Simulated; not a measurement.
## Run report: EuN, single-point calculation (part 1 of 2)

System: EuN (Fm-3m, 2 atoms in the cell).
Method: DFT, LDA, plane waves, PAW, Ueff = 6 eV on Eu f, spin-polarised.

The structure was built on a prototype by a generator; it need not be a known phase. Figures and captions count atoms from 1; the log counts them from 0 in places.

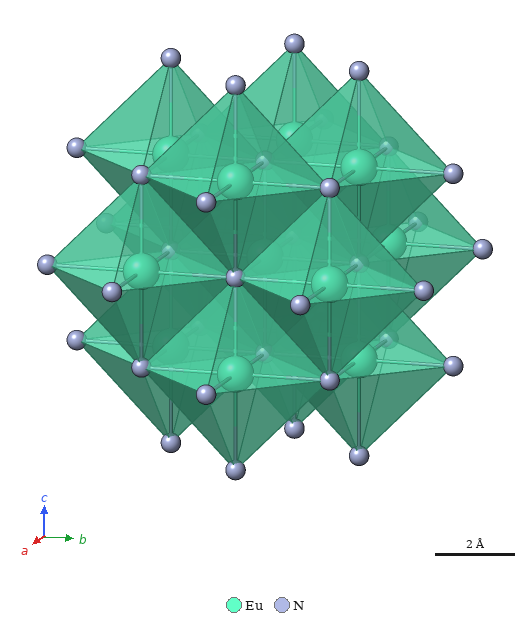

The structure as given in the input (polyhedral view of the cell 4 times as large as that of the calculation, set on its symmetry axes, seen slightly off an axis; polyhedra are completed across the faces of the cell).

**Input file**
```yaml
crystal:
  lattice:
    - [0.0, 2.5069990537, 2.5069990537]
    - [2.5069990537, 0.0, 2.5069990537]
    - [2.5069990537, 2.5069990537, 0.0]
  atoms:
    - { symbol: Eu, position: [0.5, 0.5, 0.5], spin: 6.0 }
    - { symbol: "N", position: [0.0, 0.0, 0.0] }
basis:
  ecutwfc: 420
  ecutrho_ratio: 4
kpoints:
  mp_grid: { grid: [8, 8, 8] }
hamiltonian:
  xc: lda
  hubbard: { sites: [{ species: Eu, l: f, u_eff: 6.0 }] }
scf:
  occupations: { method: gaussian, width: 0.05 }
  mixing: { algorithm: anderson, beta: 0.05 }
output:
  forces: true
  stress: true
  write_density: true
  write_potential: true
  elf: true
  volumetric_format: npy
magnetization:
  spin_polarized: true
```

Run on 4 threads of Arm Neoverse V1, 24 GiB of memory available, shared host.

Launched with:
```bash
dft run input.yaml --threads 4 --pin off --max-ram 6144MiB --backend cpu --events-out ev --progress --plain --runs-dir out
```

**What the program printed**
```
Eu: projections on atomic orbitals take those of the free atom [Kr 4d10] 4f7 5s2 5p6 5d0 6s2, of charge +0.00 (hamiltonian.pseudopotentials.projection_atoms); the dataset's partial waves leave at most 1.0e-3 of an orbital's norm unspanned inside its sphere
N: projections on atomic orbitals take those of the free atom [He] 2s2 2p3, of charge +0.00 (hamiltonian.pseudopotentials.projection_atoms); the dataset's partial waves leave at most 9.3e-9 of an orbital's norm unspanned inside its sphere
Engine: dft, aarch64-unknown-linux-gnu
Pseudopotentials: kind: paw
Pseudopotential: Eu, paw, valence charge 17, recommended cutoff 420 eV (normal), Eu.paw
Pseudopotential: N, paw, valence charge 5, recommended cutoff 420 eV (normal), N.paw
Functional definition: SPW92
  exchange = slater_x
  correlation = pw_c
Crystal: 2 atoms, lattice volume = 31.513 Å³
Basis set: ecut = 420 eV, 609 PW (Γ)
Bands: 21, of which v1, the nominal top of the filled ones, is band 11 counted from 1 (10 counted from 0)
Symmetry: 48 space group operations
Space group: Fm-3m (ITA 225), of the structure as read, at distance tolerance 3.2e-5 Å
Magnetic group: BNS 225.116 (UNI 1618), of the structure as read, at distance tolerance 3.2e-5 Å
k-points: 29 of 512
Non-local potential: Eu, projectors of the file, l = 0: 3, l = 1: 2, l = 2: 2, l = 3: 3
Non-local potential: N, projectors of the file, l = 0: 2, l = 1: 2, l = 2: 1
PAW form: soft (Blöchl's): semilocal exchange-correlation on the pseudo side does not see the compensation charge
PAW frozen core: Eu, regenerated for the run's functional, and the local potential with it (the file was generated under x = pbe(κ = 0.804, μ = 0.2195149727645171), c = pbe(β = 0.06672455060314922))
PAW frozen core: N, regenerated for the run's functional, and the local potential with it (the file was generated under x = pbe(κ = 0.804, μ = 0.2195149727645171), c = pbe(β = 0.06672455060314922))
PAW one-centre angular grid: Eu, 590 points (default); XC on 64 Gauss nodes
PAW one-centre angular grid: N, 110 points (default); XC on 64 Gauss nodes
Initial density: superposition of atomic densities (chi_scale 0.1, normalization cell)
Initial wavefunctions: pseudopotential atomic-orbital guess
Functional: x = slater, c = lda
SCF iter   1: F=—  HF=-8942.911076 eV  |F-HF|=—  |Δ(HF+E_count)|=         —  Δρ=8.50e-2 (↑8.50e-2 ↓7.81e-2)  dr2=1.15e1  dr2_m=1.28e-1  M=6.000 μB ∫|m|=6.064 μB  β_m=0.20  ethr=3.10e-3  ⟨swp⟩=5.5  Hψ=5269  notcnv=0  defer=5
preconditioner: auto → none  [insulator: Δε(μ)=1.377 eV  Ē_g=15.555 eV  σ=0.050 eV  W_gap=1.00  n_scr=14 (ndim 8)  ℏωp=29.6 eV  f_vac=0.000  D(μ)=0.00/eV (n_scr^D=0)  ε∞_Penn≈4.6]
SCF iter   2: F=—  HF=-8942.043792 eV  |F-HF|=—  |Δ(HF+E_count)|=   8.67e-1  Δρ=6.84e-2 (↑6.84e-2 ↓6.35e-2)  dr2=7.76e0  dr2_m=7.81e-2  M=6.000 μB ∫|m|=6.075 μB  β_m=0.20  ethr=3.10e-3  ⟨swp⟩=1.9  Hψ=2051  notcnv=0  κ⁻¹=1.0e0(r=1)
SCF iter   3: F=—  HF=-8940.564464 eV  |F-HF|=—  |Δ(HF+E_count)|=    1.48e0  Δρ=2.63e-2 (↑2.63e-2 ↓2.47e-2)  dr2=3.96e-1  dr2_m=6.87e-3  M=5.999 μB ∫|m|=6.190 μB  β_m=0.20  ethr=3.10e-3  ⟨swp⟩=3.7  Hψ=2988  notcnv=0  κ⁻¹=2.3e-5(r=2)
SCF iter   4: F=—  HF=-8940.691345 eV  |F-HF|=—  |Δ(HF+E_count)|=   1.27e-1  Δρ=2.40e-2 (↑2.40e-2 ↓2.39e-2)  dr2=1.06e0  dr2_m=5.46e-3  M=6.000 μB ∫|m|=6.152 μB  β_m=0.20  ethr=1.80e-3  ⟨swp⟩=3.1  Hψ=2647  notcnv=0  κ⁻¹=4.9e-5(r=3)
SCF iter   5: F=—  HF=-8940.611555 eV  |F-HF|=—  |Δ(HF+E_count)|=   7.98e-2  Δρ=1.24e-2 (↑1.24e-2 ↓6.43e-3)  dr2=1.55e-1  dr2_m=3.66e-3  M=6.000 μB ∫|m|=6.252 μB  β_m=0.20  ethr=1.80e-3  ⟨swp⟩=3.4  Hψ=2587  notcnv=0  κ⁻¹=6.5e-7(r=4)
SCF iter   6: F=—  HF=-8940.627610 eV  |F-HF|=—  |Δ(HF+E_count)|=   1.61e-2  Δρ=1.22e-2 (↑1.22e-2 ↓7.16e-3)  dr2=1.67e-1  dr2_m=2.53e-3  M=6.000 μB ∫|m|=6.263 μB  β_m=0.20  ethr=7.05e-4  ⟨swp⟩=1.6  Hψ=1543  notcnv=0  κ⁻¹=2.0e-7(r=5)
SCF iter   7: F=—  HF=-8940.625705 eV  |F-HF|=—  |Δ(HF+E_count)|=   1.90e-3  Δρ=1.18e-2 (↑1.18e-2 ↓6.82e-3)  dr2=1.55e-1  dr2_m=2.49e-3  M=6.000 μB ∫|m|=6.264 μB  β_m=0.20  ethr=7.05e-4  ⟨swp⟩=1.0  Hψ=1218  notcnv=0  κ⁻¹=3.1e-8(r=6)
SCF iter   8: F=—  HF=-8940.612623 eV  |F-HF|=—  |Δ(HF+E_count)|=   1.31e-2  Δρ=9.21e-3 (↑9.21e-3 ↓3.03e-3)  dr2=3.51e-2  dr2_m=7.08e-3  M=6.000 μB ∫|m|=6.279 μB  β_m=0.20  ethr=7.03e-4  ⟨swp⟩=2.0  Hψ=1536  notcnv=0  defer=2  κ⁻¹=1.2e-9(r=7)
SCF iter   9: F=—  HF=-8940.627967 eV  |F-HF|=—  |Δ(HF+E_count)|=   1.53e-2  Δρ=1.19e-2 (↑1.19e-2 ↓3.88e-3)  dr2=7.35e-2  dr2_m=1.01e-2  M=6.000 μB ∫|m|=6.298 μB  β_m=0.20  ethr=1.59e-4  ⟨swp⟩=2.0  Hψ=1650  notcnv=0  κ⁻¹=1.6e-9(r=7)
SCF iter  10: F=—  HF=-8940.623698 eV  |F-HF|=—  |Δ(HF+E_count)|=   4.27e-3  Δρ=1.51e-2 (↑1.51e-2 ↓3.54e-3)  dr2=4.63e-2  dr2_m=2.47e-2  M=6.000 μB ∫|m|=6.329 μB  β_m=0.20  ethr=1.59e-4  ⟨swp⟩=2.8  Hψ=2242  notcnv=0  κ⁻¹=7.6e-9(r=7)
SCF iter  11: F=—  HF=-8940.627069 eV  |F-HF|=—  |Δ(HF+E_count)|=   3.37e-3  Δρ=3.37e-3 (↑3.37e-3 ↓1.35e-3)  dr2=2.58e-3  dr2_m=9.88e-4  M=6.000 μB ∫|m|=6.278 μB  β_m=0.20  ethr=1.59e-4  ⟨swp⟩=2.7  Hψ=2734  notcnv=0  κ⁻¹=4.2e-8(r=7)
SCF iter  12: F=—  HF=-8940.634147 eV  |F-HF|=—  |Δ(HF+E_count)|=   7.08e-3  Δρ=3.20e-3 (↑3.20e-3 ↓3.92e-4)  dr2=2.51e-3  dr2_m=7.65e-4  M=6.000 μB ∫|m|=6.305 μB  β_m=0.20  ethr=1.17e-5  ⟨swp⟩=1.5  Hψ=1663  notcnv=0  κ⁻¹=1.4e-8(r=7)
SCF iter  13: F=—  HF=-8940.633312 eV  |F-HF|=—  |Δ(HF+E_count)|=   8.35e-4  Δρ=2.16e-3 (↑2.16e-3 ↓6.72e-4)  dr2=5.15e-4  dr2_m=4.65e-4  M=6.000 μB ∫|m|=6.312 μB  β_m=0.20  ethr=1.14e-5  ⟨swp⟩=2.4  Hψ=2022  notcnv=0  κ⁻¹=2.1e-8(r=7)
SCF iter  14: F=—  HF=-8940.633868 eV  |F-HF|=—  |Δ(HF+E_count)|=   5.56e-4  Δρ=4.88e-3 (↑4.88e-3 ↓7.48e-4)  dr2=1.07e-2  dr2_m=1.87e-3  M=6.000 μB ∫|m|=6.287 μB  β_m=0.20  ethr=2.34e-6  ⟨swp⟩=2.4  Hψ=2473  notcnv=0  κ⁻¹=2.5e-7(r=7)
SCF iter  15: F=—  HF=-8939.504123 eV  |F-HF|=—  |Δ(HF+E_count)|=         —  Δρ=8.03e-2 (↑8.03e-2 ↓1.32e-2)  dr2=2.43e0  dr2_m=4.60e-1  M=6.347 μB ∫|m|=6.862 μB  β_m=0.20  ethr=2.34e-6  ⟨swp⟩=1.0  Hψ=1298  notcnv=0
Mixer restart at iter 15: flushing history
SCF iter  16: F=—  HF=-8939.463493 eV  |F-HF|=—  |Δ(HF+E_count)|=   4.06e-2  Δρ=6.50e-2 (↑6.50e-2 ↓6.44e-3)  dr2=1.58e0  dr2_m=2.75e-1  M=6.276 μB ∫|m|=6.883 μB  β_m=0.20  ethr=2.34e-6  ⟨swp⟩=3.0  Hψ=3404  notcnv=0  κ⁻¹=1.0e0(r=1)
SCF iter  17: F=—  HF=-8939.612688 eV  |F-HF|=—  |Δ(HF+E_count)|=   1.49e-1  Δρ=2.26e-2 (↑1.40e-2 ↓2.26e-2)  dr2=2.07e-1  dr2_m=2.39e-2  M=6.076 μB ∫|m|=6.969 μB  β_m=0.20  ethr=2.34e-6  ⟨swp⟩=4.3  Hψ=4722  notcnv=0  κ⁻¹=4.6e-5(r=2)
SCF iter  18: F=—  HF=-8940.067020 eV  |F-HF|=—  |Δ(HF+E_count)|=   4.54e-1  Δρ=1.56e-2 (↑1.33e-2 ↓1.56e-2)  dr2=7.32e-2  dr2_m=3.79e-2  M=6.000 μB ∫|m|=7.055 μB  β_m=0.20  ethr=2.34e-6  ⟨swp⟩=3.8  Hψ=4205  notcnv=0  κ⁻¹=4.7e-6(r=3)
SCF iter  19: F=—  HF=-8940.095779 eV  |F-HF|=—  |Δ(HF+E_count)|=   2.88e-2  Δρ=9.40e-3 (↑9.40e-3 ↓4.18e-3)  dr2=3.48e-2  dr2_m=3.07e-3  M=6.003 μB ∫|m|=7.083 μB  β_m=0.20  ethr=2.34e-6  ⟨swp⟩=3.1  Hψ=3533  notcnv=0  κ⁻¹=1.3e-6(r=4)
SCF iter  20: F=—  HF=-8940.186116 eV  |F-HF|=—  |Δ(HF+E_count)|=   9.03e-2  Δρ=6.25e-3 (↑6.25e-3 ↓4.72e-3)  dr2=1.39e-2  dr2_m=2.46e-3  M=6.000 μB ∫|m|=7.122 μB  β_m=0.20  ethr=2.34e-6  ⟨swp⟩=3.4  Hψ=3303  notcnv=0  κ⁻¹=6.0e-7(r=5)
SCF iter  21: F=—  HF=-8940.226838 eV  |F-HF|=—  |Δ(HF+E_count)|=   4.07e-2  Δρ=5.72e-3 (↑5.72e-3 ↓3.48e-3)  dr2=8.84e-3  dr2_m=1.49e-3  M=6.000 μB ∫|m|=7.129 μB  β_m=0.20  ethr=2.34e-6  ⟨swp⟩=2.0  Hψ=1980  notcnv=0  κ⁻¹=5.1e-7(r=6)
SCF iter  22: F=—  HF=-8940.316539 eV  |F-HF|=—  |Δ(HF+E_count)|=   8.97e-2  Δρ=1.55e-2 (↑1.55e-2 ↓2.08e-3)  dr2=5.99e-2  dr2_m=1.87e-2  M=6.023 μB ∫|m|=7.175 μB  β_m=0.20  ethr=2.34e-6  ⟨swp⟩=2.0  Hψ=2436  notcnv=0  κ⁻¹=4.7e-7(r=7)
SCF iter  23: F=—  HF=-8940.391671 eV  |F-HF|=—  |Δ(HF+E_count)|=   7.51e-2  Δρ=8.96e-3 (↑8.96e-3 ↓1.05e-3)  dr2=2.33e-2  dr2_m=5.55e-3  M=6.005 μB ∫|m|=7.299 μB  β_m=0.20  ethr=2.34e-6  ⟨swp⟩=3.6  Hψ=3692  notcnv=0  κ⁻¹=5.2e-8(r=7)
SCF iter  24: F=—  HF=-8940.388327 eV  |F-HF|=—  |Δ(HF+E_count)|=   3.34e-3  Δρ=9.56e-3 (↑9.56e-3 ↓1.09e-3)  dr2=2.62e-2  dr2_m=6.37e-3  M=6.007 μB ∫|m|=7.286 μB  β_m=0.20  ethr=2.34e-6  ⟨swp⟩=2.0  Hψ=2403  notcnv=0  κ⁻¹=1.2e-7(r=7)
SCF iter  25: F=—  HF=-8940.392961 eV  |F-HF|=—  |Δ(HF+E_count)|=   4.63e-3  Δρ=5.16e-3 (↑5.16e-3 ↓1.37e-3)  dr2=7.69e-3  dr2_m=1.64e-3  M=6.001 μB ∫|m|=7.311 μB  β_m=0.20  ethr=2.34e-6  ⟨swp⟩=3.0  Hψ=2888  notcnv=0  κ⁻¹=4.6e-8(r=7)
SCF iter  26: F=—  HF=-8940.398424 eV  |F-HF|=—  |Δ(HF+E_count)|=   5.46e-3  Δρ=1.09e-3 (↑1.09e-3 ↓1.08e-3)  dr2=2.63e-4  dr2_m=1.21e-4  M=6.000 μB ∫|m|=7.344 μB  β_m=0.20  ethr=2.34e-6  ⟨swp⟩=3.7  Hψ=3549  notcnv=0  κ⁻¹=5.9e-8(r=7)
SCF iter  27: F=—  HF=-8940.402386 eV  |F-HF|=—  |Δ(HF+E_count)|=   3.96e-3  Δρ=1.67e-3 (↑1.67e-3 ↓1.29e-3)  dr2=6.78e-4  dr2_m=4.20e-4  M=6.000 μB ∫|m|=7.321 μB  β_m=0.20  ethr=1.19e-6  ⟨swp⟩=2.1  Hψ=1868  notcnv=0  κ⁻¹=3.8e-8(r=7)
Symmetry: 12 space group operations
k-points: 65 of 512
Initial density: handed on by an earlier stage of this run
```

The run behind this (2 atoms in its input) took 18 s of wall time on 4 threads of Arm Neoverse V1. The machine was shared, so the time is rough. The program was a development build.
